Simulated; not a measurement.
# Structure of AlGa₃N₄

AlGa₃N₄ (space group P4̄3m, No. 215), a = 4.427 Å. This is the relaxed structure, by LDA.

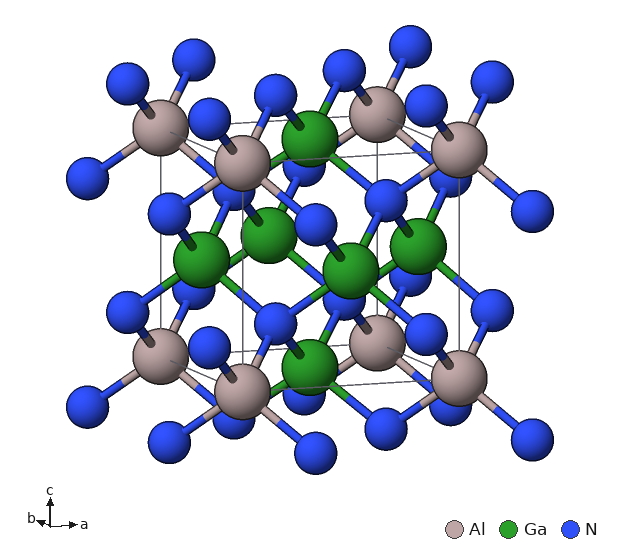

The frame is the conventional cell. Atoms beyond the cell are drawn where they complete the neighbours of those inside.

## Questions

1. How many N atoms surround each Al, and how are they arranged?
2. How many N atoms surround each Ga, and how are they arranged?
3. And seen from N: to which atoms is it bound?

## Answers

1. Four N, at the corners of a regular tetrahedron, 1.88 Å away.
2. Four N, at the corners of a tetrahedron, 1.93 Å away.
3. To one Al and three Ga.

This arrangement was built for the calculation; it isn't taken from a measured crystal.

Measured cost: 6.2 s on 4 threads of Arm Neoverse V1, shared host (cell relaxation, LDA, AlGa3N4, 8 atoms, k-mesh 6×6×6, cutoff 420 eV).
